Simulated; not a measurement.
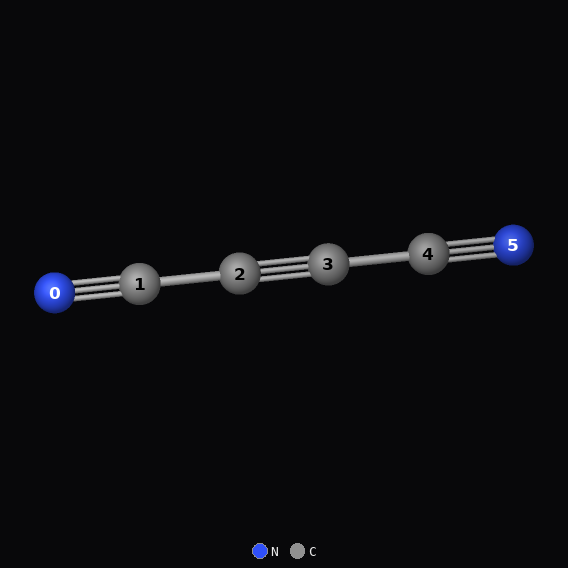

Starting geometry of the run. Atoms are numbered from 0, in the order of the input.

The calculation was set up as follows.

```yaml
crystal:
  periodic: [false, false, false]
  atoms:
    - {symbol: N, position_ang: [0.017056, -3.020344, 0.789093]}
    - {symbol: C, position_ang: [0.010709, -1.902776, 0.497253]}
    - {symbol: C, position_ang: [0.003210, -0.583799, 0.152742]}
    - {symbol: C, position_ang: [-0.003412, 0.583905, -0.152331]}
    - {symbol: C, position_ang: [-0.010719, 1.902788, -0.497207]}
    - {symbol: N, position_ang: [-0.016845, 3.020226, -0.789549]}
basis:
  gaussian: {orbitals: def2-SVP}
hamiltonian: {xc: {name: BLYP}}
md: {timestep: 0.5 fs, n_steps: 50, ensemble: nvt_nose_hoover, temperature: 700, initial_velocities: maxwell_boltzmann, seed: 222}
```

Command:

```sh
dft run in.yaml --threads 4 --pin off --events-out ev --progress --plain --max-ram 10444MiB
```

Output (its end):

```
mean field -7117.38701545 eV, -261.5591484797 hartree, gradient 1.2e-5 eV, S^2 0.000000; 1 other end points of the search recorded, 0 dependent functions left out
the calculation of the forces begins
reference -7117.38727369 eV, -261.5591579698 hartree; 19, 19 occupied and 65, 65 virtual orbitals, 976 factors
md step    50: t =    25.00 fs  T =   323.5 K  F+E_penalty+E_count = -7117.38701545 eV  E_kin = 0.167274 eV  conserved = -7117.22328948 eV  (29 SCF iters)
Total energy: -7117.38727369 eV, -261.5591579698 hartree
Atom 0 at    -0.032076    -3.108833     0.902924 Å, force     0.281312     3.650244    -1.296015 eV/Å
Atom 1 at     0.033254    -1.954014     0.499421 Å, force    -0.292209    -3.019938     0.963447 eV/Å
Atom 2 at     0.053308    -0.650322     0.062869 Å, force    -0.251369     4.236451    -0.727801 eV/Å
Atom 3 at     0.008473     0.618719    -0.234544 Å, force     0.432669    -4.556502     0.986411 eV/Å
Atom 4 at     0.016305     1.956394    -0.525865 Å, force    -0.417481     1.202087    -0.116674 eV/Å
Atom 5 at    -0.063369     3.133875    -0.733100 Å, force     0.247078    -1.512342     0.190633 eV/Å
Dipole moment:     0.033815    -0.007873    -0.054552 e Å
```

The calculation finished and met its thresholds.

Cost: the calculation behind this (6 atoms in its input) took 29 s of wall time on 4 threads of Arm Neoverse V1. The host was shared, and the program was a development build.
